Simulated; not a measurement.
**BF2: one candidate structure**

Aim: relax BF2 from this start, random cell with space group Cmmm (No. 65), and see where it ends.

Method: DFT PBE, scalar-relativistic, plane waves, PAW.

3 further runs of the same task are left out: 1 that didn't finish, 2 set aside as unsound or not needed.

### 1 The structure to begin with

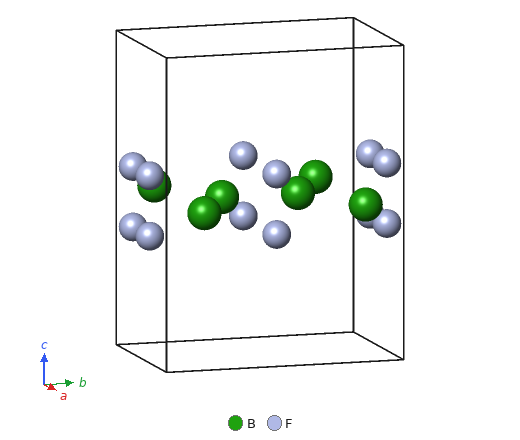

The starting structure, seen slightly off an axis (boron green, fluorine light blue). The cell drawn here is the conventional one.

As a file:

```cif
data_structure
_symmetry_space_group_name_H-M 'Cmmm'
_symmetry_Int_Tables_number 65
_cell_length_a 4.3315
_cell_length_b 6.3754
_cell_length_c 8.1932
_cell_angle_alpha 90.000
_cell_angle_beta 90.000
_cell_angle_gamma 90.000
_cell_volume 226.26
loop_
_atom_site_label
_atom_site_type_symbol
_atom_site_symmetry_multiplicity
_atom_site_Wyckoff_symbol
_atom_site_fract_x
_atom_site_fract_y
_atom_site_fract_z
_atom_site_occupancy
B1 B 4 j 0.50000 0.65999 0.50000 1
F1 F 8 o 0.33333 0.00000 0.40387 1
```

This is candidate A: random cell with space group Cmmm (No. 65).

### 2 Rough relaxation on the coarse mesh (candidate A)

input.yaml reads:

```yaml
crystal:
  lattice:
    - [2.1657635925, -3.1876845663, 0.0]
    - [2.1657635925, 3.1876845663, 0.0]
    - [0.0, 0.0, 8.1932425553]
  atoms:
    - { symbol: B, position: [0.8400136825, 0.1599863175, 0.5] }
    - { symbol: B, position: [0.1599863175, 0.8400136825, 0.5] }
    - { symbol: F, position: [0.3333333333, 0.3333333333, 0.4038735123] }
    - { symbol: F, position: [0.6666666667, 0.6666666667, 0.4038735123] }
    - { symbol: F, position: [0.3333333333, 0.3333333333, 0.5961264877] }
    - { symbol: F, position: [0.6666666667, 0.6666666667, 0.5961264877] }
basis:
  ecutwfc: 420
kpoints:
  mp_grid: { grid: [6, 6, 2] }
hamiltonian:
  xc: pbe
scf:
  occupations: { method: gaussian, width: 0.1 }
  lower_state_search: "off"
output:
  forces: true
  stress: true
  eigenvalues: true
relax:
  adjacent_minimum: "off"
  f_tol: 0.04
  max_steps: 70
  cell: { stress_tol: 0.4 }
```

Run with:

```console
$ dft run input.yaml --threads 1 --pin off --max-ram 2560MiB --backend cpu --events-out ev --progress --plain --runs-dir out
```

Output:

```text
Warning: RAYON_NUM_THREADS=1 ignored (pool sized by the plan → 1); use --threads N
Engine: dft, x86_64-unknown-linux-gnu
Pseudopotentials: kind: paw
Pseudopotential: B, paw, valence charge 3, recommended cutoff 420 eV (normal), B.paw
Pseudopotential: F, paw, valence charge 7, recommended cutoff 420 eV (normal), F.paw
Functional definition: PBE
  parameter kappa = 0.804
  parameter beta = 0.06672455060314922
  exchange = pbe_x(kappa = kappa, mu = beta*pi^2/3)
  correlation = pbe_c(beta = beta)
Crystal: 6 atoms, lattice volume = 113.129 Å³
Basis set: ecut = 420 eV, 2227 PW (Γ), exchange–correlation on 54×54×120 points (8 copies of the dense FFT grid, shifted against one another)
Bands: 23, of which v1, the nominal top of the filled ones, is band 17 counted from 1 (16 counted from 0)
Symmetry: 8 space group operations
Space group: Cmmm (ITA 65), of the structure as read, at distance tolerance 4.8e-5 Å
k-points: 26 of 72
Non-local potential: B, projectors of the file, l = 0: 2, l = 1: 2, l = 2: 1
Non-local potential: F, projectors of the file, l = 0: 2, l = 1: 2, l = 2: 1
PAW form: soft (Blöchl's): semilocal exchange-correlation on the pseudo side does not see the compensation charge
PAW one-centre angular grid: B, 110 points (default); XC on 64 Gauss nodes
PAW one-centre angular grid: F, 110 points (default); XC on 64 Gauss nodes
Initial density: superposition of atomic densities (neutral atoms: chi_scale 0, normalization atom), corrected by the library's trained network
Initial wavefunctions: pseudopotential atomic-orbital guess
Functional: x = pbe(κ = 0.804, μ = 0.2195149727645171), c = pbe(β = 0.06672455060314922)
SCF iter   1: F=—  HF=-3518.061373 eV  |F-HF|=—  |Δ(HF+E_count)|=         —  Δρ=1.73e-2  dr2=1.15e-1  ethr=1.77e-3  ⟨swp⟩=5.8  Hψ=2876  notcnv=0  defer=3
preconditioner: auto → LDOS  [metal: Δε(μ)=0.019 eV  Ē_g=12.683 eV  σ=0.100 eV  W_gap=0.11  n_scr=22 (ndim 8)  ℏωp=19.7 eV  f_vac=0.514  D(μ)=6.72/eV (n_scr^D=56)  β→1.0]
SCF iter   2: F=—  HF=-3518.069764 eV  |F-HF|=—  |Δ(HF+E_count)|=   8.39e-3  Δρ=1.50e-2  dr2=9.21e-2  ethr=3.38e-4  ⟨swp⟩=2.0  Hψ=1321  notcnv=0  defer=26
SCF iter   3: F=—  HF=-3518.047897 eV  |F-HF|=—  |Δ(HF+E_count)|=   2.19e-2  Δρ=2.38e-3  dr2=2.44e-3  ethr=2.71e-4  ⟨swp⟩=2.8  Hψ=1063  notcnv=0  defer=26
SCF iter   4: F=—  HF=-3518.048124 eV  |F-HF|=—  |Δ(HF+E_count)|=   2.28e-4  Δρ=9.65e-4  dr2=5.14e-4  ethr=7.18e-6  ⟨swp⟩=2.0  Hψ=897  notcnv=0  defer=26
SCF iter   5: F=—  HF=-3518.048130 eV  |F-HF|=—  |Δ(HF+E_count)|=   5.29e-6  Δρ=4.93e-4  dr2=2.22e-4  ethr=1.51e-6  ⟨swp⟩=2.1  Hψ=921  notcnv=0  defer=26
SCF iter   6: F=—  HF=-3518.048151 eV  |F-HF|=—  |Δ(HF+E_count)|=   2.15e-5  Δρ=8.39e-5  dr2=4.71e-6  ethr=6.53e-7  ⟨swp⟩=2.9  Hψ=920  notcnv=0  defer=26
SCF iter   7: F=—  HF=-3518.046109 eV  |F-HF|=—  |Δ(HF+E_count)|=   2.04e-3  Δρ=8.71e-5  dr2=4.84e-6  ethr=1.38e-8  ⟨swp⟩=2.0  Hψ=1023  notcnv=0  defer=26
SCF iter   8: F=—  HF=-3518.046109 eV  |F-HF|=—  |Δ(HF+E_count)|=   3.36e-7  Δρ=3.50e-5  dr2=1.20e-6  ethr=1.38e-8  ⟨swp⟩=1.0  Hψ=572  notcnv=0  defer=26
SCF iter   9: F=—  HF=-3518.046109 eV  |F-HF|=—  |Δ(HF+E_count)|=   7.41e-8  Δρ=2.63e-5  dr2=5.10e-7  ethr=3.52e-9  ⟨swp⟩=1.3  Hψ=581  notcnv=0  defer=26
SCF iter  10: F=-3518.046109 eV  HF=-3518.046109 eV  |F-HF|=7.88e-9  |Δ(HF+E_count)|=   5.11e-8  Δρ=3.45e-6  dr2=1.28e-8  ethr=2.94e-10  ⟨swp⟩=8.8  Hψ=2700  notcnv=0
SCF 1 converged in 10 iterations: F = -3518.046109 eV  dr2 = 1.28e-8
relax step   1: F+E_penalty+E_count = -3518.04610873 eV  Δ(F+E_penalty+E_count) = +0.000e0 eV  max|allowed force component| = 1.564e1 eV/Å  Δτ_max = 0.0000 Å  P = +42.478 GPa  Ω = 113.129 Å³  (10 SCF iters, dr2 threshold 1.00e-7 eV, accepted)
[... from here on, the SCF cycles and remarks between the steps are left out ...]
relax step   2: F+E_penalty+E_count = -3529.03488540 eV  Δ(F+E_penalty+E_count) = -1.099e1 eV  max|allowed force component| = 9.188e0 eV/Å  Δτ_max = 0.1946 Å  P = +7.981 GPa  Ω = 120.782 Å³  energy of the carried Pulay correction = -1.820e-2 eV  (8 SCF iters, dr2 threshold 6.00e-7 eV, accepted)
relax step   3: F+E_penalty+E_count = -3533.22295262 eV  Δ(F+E_penalty+E_count) = -4.188e0 eV  max|allowed force component| = 6.623e0 eV/Å  Δτ_max = 0.1298 Å  P = -2.482 GPa  Ω = 125.490 Å³  energy of the carried Pulay correction = -2.881e-2 eV  (8 SCF iters, dr2 threshold 6.00e-7 eV, accepted)
relax step   4: F+E_penalty+E_count = -3535.38996673 eV  Δ(F+E_penalty+E_count) = -2.167e0 eV  max|allowed force component| = 2.580e0 eV/Å  Δτ_max = 0.1928 Å  P = -3.742 GPa  Ω = 119.908 Å³  energy of the carried Pulay correction = -1.618e-2 eV  (7 SCF iters, dr2 threshold 6.00e-7 eV, accepted)
relax step   5: F+E_penalty+E_count = -3536.10462992 eV  Δ(F+E_penalty+E_count) = -7.147e-1 eV  max|allowed force component| = 2.595e0 eV/Å  Δτ_max = 0.0215 Å  P = -4.002 GPa  Ω = 117.338 Å³  energy of the carried Pulay correction = -1.016e-2 eV  (6 SCF iters, dr2 threshold 6.00e-7 eV, accepted)
relax step   6: F+E_penalty+E_count = -3536.68883439 eV  Δ(F+E_penalty+E_count) = -5.842e-1 eV  max|allowed force component| = 2.071e0 eV/Å  Δτ_max = 0.0542 Å  P = -2.159 GPa  Ω = 117.613 Å³  energy of the carried Pulay correction = -1.081e-2 eV  (8 SCF iters, dr2 threshold 6.00e-7 eV, accepted)
relax step   7: F+E_penalty+E_count = -3536.85349052 eV  Δ(F+E_penalty+E_count) = -1.647e-1 eV  max|allowed force component| = 6.261e-1 eV/Å  Δτ_max = 0.0665 Å  P = +0.135 GPa  Ω = 119.816 Å³  energy of the carried Pulay correction = -1.597e-2 eV  (8 SCF iters, dr2 threshold 6.00e-7 eV, accepted)
relax step   8: F+E_penalty+E_count = -3536.89074153 eV  Δ(F+E_penalty+E_count) = -3.725e-2 eV  max|allowed force component| = 1.477e-1 eV/Å  Δτ_max = 0.0703 Å  P = -0.109 GPa  Ω = 113.143 Å³  energy of the carried Pulay correction = -3.524e-5 eV  (6 SCF iters, dr2 threshold 6.00e-7 eV, accepted)
relax step   9: F+E_penalty+E_count = -3536.89106221 eV  Δ(F+E_penalty+E_count) = -3.207e-4 eV  max|allowed force component| = 3.643e-3 eV/Å  Δτ_max = 0.0096 Å  P = +0.038 GPa  Ω = 113.985 Å³  energy of the carried Pulay correction = -2.097e-3 eV  (5 SCF iters, dr2 threshold 6.00e-7 eV, accepted)
relax step  10: F+E_penalty+E_count = -3536.97175526 eV  Δ(F+E_penalty+E_count) = -8.069e-2 eV  max|allowed force component| = 1.798e-2 eV/Å  Δτ_max = 0.0000 Å  P = +1.159 GPa  Ω = 113.985 Å³  stress off target by 2.20e0 GPa  SCF on the basis re-selected at this cell (its energy is not comparable with the rows above)  (6 SCF iters)
relax step  11: F+E_penalty+E_count = -3536.98156444 eV  Δ(F+E_penalty+E_count) = -9.809e-3 eV  max|allowed force component| = 1.482e-1 eV/Å  Δτ_max = 0.0302 Å  P = +0.470 GPa  Ω = 119.751 Å³  energy of the carried Pulay correction = -2.177e-2 eV  (6 SCF iters, dr2 threshold 6.00e-7 eV, accepted)
relax step  12: F+E_penalty+E_count = -3536.98873161 eV  Δ(F+E_penalty+E_count) = -7.167e-3 eV  max|allowed force component| = 7.339e-2 eV/Å  Δτ_max = 0.0210 Å  P = +0.020 GPa  Ω = 122.097 Å³  energy of the carried Pulay correction = -3.285e-2 eV  (5 SCF iters, dr2 threshold 6.00e-7 eV, accepted)
relax step  13: F+E_penalty+E_count = -3536.96129985 eV  Δ(F+E_penalty+E_count) = +2.743e-2 eV  max|allowed force component| = 4.007e-3 eV/Å  Δτ_max = 0.0375 Å  P = -0.096 GPa  Ω = 126.704 Å³  energy of the carried Pulay correction = -6.190e-2 eV  (6 SCF iters, dr2 threshold 6.00e-7 eV, accepted)
relax step  14: F+E_penalty+E_count = -3536.98063954 eV  Δ(F+E_penalty+E_count) = -1.934e-2 eV  max|allowed force component| = 3.845e-2 eV/Å  Δτ_max = 0.0233 Å  P = -0.003 GPa  Ω = 123.988 Å³  energy of the carried Pulay correction = -4.363e-2 eV  (7 SCF iters, accepted)
relax step  15: F+E_penalty+E_count = -3537.03437041 eV  Δ(F+E_penalty+E_count) = -5.373e-2 eV  max|allowed force component| = 3.323e-2 eV/Å  Δτ_max = 0.0000 Å  P = +0.222 GPa  Ω = 123.988 Å³  stress off target by 6.88e-1 GPa  SCF on the basis re-selected at this cell (its energy is not comparable with the rows above)  (6 SCF iters)
relax step  16: F+E_penalty+E_count = -3537.03406400 eV  Δ(F+E_penalty+E_count) = +3.064e-4 eV  max|allowed force component| = 1.800e-2 eV/Å  Δτ_max = 0.0089 Å  P = +0.088 GPa  Ω = 125.783 Å³  energy of the carried Pulay correction = -4.958e-3 eV  (5 SCF iters, dr2 threshold 6.00e-7 eV, accepted)
relax step  17: F+E_penalty+E_count = -3537.03937229 eV  Δ(F+E_penalty+E_count) = -5.308e-3 eV  max|allowed force component| = 1.877e-2 eV/Å  Δτ_max = 0.0000 Å  P = +0.107 GPa  Ω = 125.783 Å³  stress off target by 2.76e-1 GPa  SCF on the basis re-selected at this cell (its energy is not comparable with the rows above)  (5 SCF iters)
basis re-selected at this cell: Δ(F+E_penalty+E_count) = -5.308e-3 eV, ΔP = +0.020 GPa vs the last step (what re-selecting the basis moved, of the pressure what is left beyond the Pulay correction that the steps carried, after the strain that the cell walked since its last selection, with what the two solves' SCF thresholds leave and, on support functions, any second-order correction that the steps lacked; it is no measure of the basis error at this ecutwfc). This SCF's stress stands 2.76e-1 GPa from its target on what of the cell is left free (relax.cell.stress_tol is 4.00e-1 GPa) and its largest allowed force component is 1.88e-2 eV/Å (relax.f_tol is 4.00e-2 eV/Å): within both
SCF converged after 5 iterations
Free energy (F): -3537.039372 eV
Harris-Foulkes:  -3537.039372 eV  (|F-HF|=2.58e-9)
Internal energy: -3537.038674 eV  (E = F + TS)
E sigma→0 (E₀):  -3537.039023 eV
Entropy (-TS):   -0.000698 eV (-0.116 meV/atom)
Fermi energy:    -1.275356 eV
--- Per-component energies (eV) ---
  E_band       = -394.277148
  E_kinetic    = 906.521519
  E_local      = -4994.545401  (includes V_loc(G=0)·N_el)
  E_nonlocal   = 316.288292
  E_hartree    = 2059.687347
  E_xc         = -375.548692
  E_vxc        = -475.228287  (∫ρ·V_xc dr)
  E_paw        = -956.647366  (= ΣΔE_a)
  E_vpaw       = -266.697072  (= ΣTr[D̂ρ^β])
  E_aug_tail   = 0.008309  (compensation charges beyond the density's cutoff)
  E_ewald      = -492.802683
  E_smearing   = -0.000698  (= −TS)
  E_closure    = -0.000000  (closes the sum)
  Σ components = -3537.039372   (vs F -3537.039372, Δ=0.00e0)
--- Forces (eV/Å), atoms counted from 1 ---
  atom   1  B      0.00000000    -0.01877414    -0.00000000
  atom   2  B      0.00000000     0.01877414     0.00000000
  atom   3  F     -0.00658444    -0.00000000     0.00200284
  atom   4  F      0.00658444     0.00000000     0.00200284
  atom   5  F     -0.00658444    -0.00000000    -0.00200284
  atom   6  F      0.00658444     0.00000000    -0.00200284
  max |Σ_I F_I| component: 3.12e-17 eV/Å
--- Stress (GPa, compression-positive) ---
        0.069086      -0.000000       0.000000
       -0.000000       0.275529       0.000000
        0.000000       0.000000      -0.022590
  P = ⅓ Tr σ = 0.1073 GPa (1.073 kbar)
--- Band table (eV; the first three rows and the last of 26) ---
  k-point 0: bands = ["-27.9170", "-26.0922", "-25.8779", "-24.4564", "-12.5477", "-9.3479", "-9.1865", "-8.7286", "-8.3245", "-8.0633", "-7.9003", "-6.2052", "-5.4292", "-5.2462", "-4.7006", "-3.7929", "-3.7604", "-0.0572", "2.4191", "3.0664", "4.1890", "4.6838", "5.2277"]
  k-point 1: bands = ["-27.9169", "-26.0923", "-25.8779", "-24.4565", "-12.5464", "-9.3476", "-9.1878", "-8.7278", "-8.3210", "-8.0633", "-7.9010", "-6.2058", "-5.4456", "-5.2490", "-4.7003", "-3.7873", "-3.7616", "-0.0566", "2.5846", "2.6881", "4.1890", "5.2202", "5.4781"]
  k-point 2: bands = ["-27.8929", "-26.0691", "-25.9151", "-24.4889", "-12.4666", "-9.4298", "-9.0571", "-8.7875", "-8.2100", "-8.0714", "-7.9155", "-6.2253", "-5.4073", "-5.3533", "-4.9629", "-3.8742", "-3.4949", "-0.1957", "2.5767", "3.3469", "4.3276", "4.8503", "5.2530"]
  k-point 25: bands = ["-27.8946", "-26.0769", "-25.8956", "-24.4654", "-12.5572", "-10.1726", "-9.2340", "-8.7852", "-8.3027", "-8.2143", "-7.6912", "-6.0703", "-5.4188", "-5.2568", "-4.6938", "-3.7620", "-1.4004", "-0.5737", "2.5879", "3.3138", "4.9012", "5.3588", "6.4659"]
--- Relaxed structure (14 steps of the walk, 14 accepted, 3 SCFs on fresh bases) ---
  F+E_penalty+E_count = -3537.03937229 eV   max|allowed force component| = 1.877e-2 eV/Å   (the final SCF, on the basis selected at the relaxed cell)
  cell:  # Å, volume = 125.7831 Å³
    - [2.3180598062905746, -3.7500812218800124, 0.0]
    - [2.3180598062905746, 3.7500812218800124, 0.0]
    - [0.0, 0.0, 7.234808868124021]
  atoms:
    - { symbol: B, position: [0.884840518455177, 0.11515948154482303, 0.5] }
    - { symbol: B, position: [0.11515948154482303, 0.884840518455177, 0.5] }
    - { symbol: F, position: [0.21826593458267735, 0.21826593458267735, 0.35848340607876866] }
    - { symbol: F, position: [0.7817340654173228, 0.7817340654173228, 0.35848340607876866] }
    - { symbol: F, position: [0.21826593458267735, 0.21826593458267735, 0.6415165939212315] }
    - { symbol: F, position: [0.7817340654173228, 0.7817340654173228, 0.6415165939212315] }
```

It took 65 s on 1 thread of Intel Xeon at 2.70GHz, shared host; peak memory 0.41 GiB.

Relaxation path:

| step | energy from step 1 (eV/cell) | largest force component (eV/Å) | pressure (GPa) | volume (Å³) |
| --- | --- | --- | --- | --- |
| 1 | 0.0000 | 15.6403 | 42.48 | 113.13 |
| 2 | -10.9888 | 9.1877 | 7.98 | 120.78 |
| 3 | -15.1768 | 6.6226 | -2.48 | 125.49 |
| 4 | -17.3439 | 2.5799 | -3.74 | 119.91 |
| 5 | -18.0585 | 2.5947 | -4.00 | 117.34 |
| 6 | -18.6427 | 2.0711 | -2.16 | 117.61 |
| 7 | -18.8074 | 0.6261 | 0.13 | 119.82 |
| 8 | -18.8446 | 0.1477 | -0.11 | 113.14 |
| 9 | -18.8450 | 0.0036 | 0.04 | 113.98 |
| 10 | -18.9256 | 0.0180 | 1.16 | 113.98 |
| 11 | -18.9355 | 0.1482 | 0.47 | 119.75 |
| 12 | -18.9426 | 0.0734 | 0.02 | 122.10 |
| 13 | -18.9152 | 0.0040 | -0.10 | 126.70 |
| 14 | -18.9345 | 0.0384 | 0.00 | 123.99 |
| 15 | -18.9883 | 0.0332 | 0.22 | 123.99 |
| 16 | -18.9880 | 0.0180 | 0.09 | 125.78 |
| 17 | -18.9933 | 0.0188 | 0.11 | 125.78 |

Step 1 is the start. Steps 10, 15, 17 each repeat the geometry before them on a plane-wave basis chosen anew, so the energy can jump there without any move. The walk judges its steps with a correction for the finite basis (Pulay term) that this column leaves out, so accepted steps can climb here and lower ones be refused.

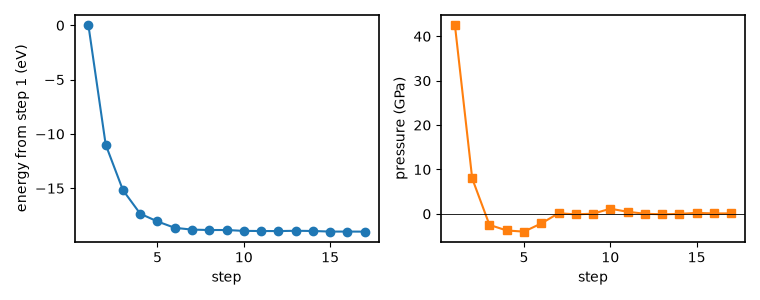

Energy and pressure along the relaxation.

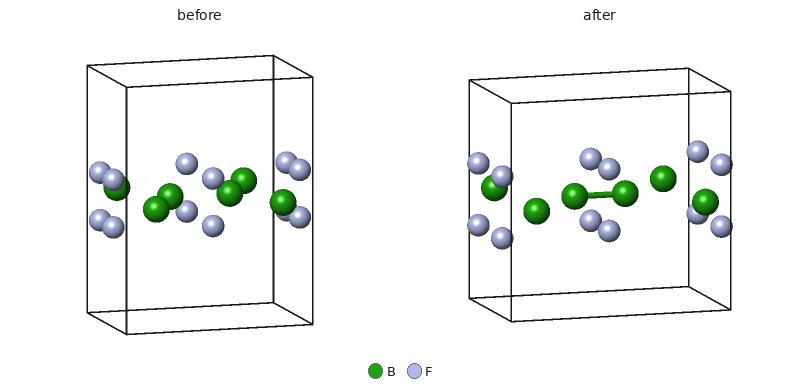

The structure before (left) and after (right) the relaxation, drawn at the same scale.

Lengths and angles in the start's conventional setting:

|  | before | after | change |
| --- | --- | --- | --- |
| a (Å) | 4.332 | 4.636 | +7.0 % |
| b (Å) | 6.375 | 7.500 | +17.6 % |
| c (Å) | 8.193 | 7.235 | -11.7 % |
| volume (Å³/atom) | 18.85 | 20.96 | +11.2 % |
| shortest distance (Å) | 1.444 | 1.679 | +16.3 % |
| space group (0.01 Å) | Cmmm | Cmmm | same |

The end holds layers, chains or molecules that no bond joins, and this functional has no dispersion term, so the space between them comes out too large.

The run keeps the 8 symmetry operations of the start, so it could not have lowered the symmetry.

[end of part 1 of 3]
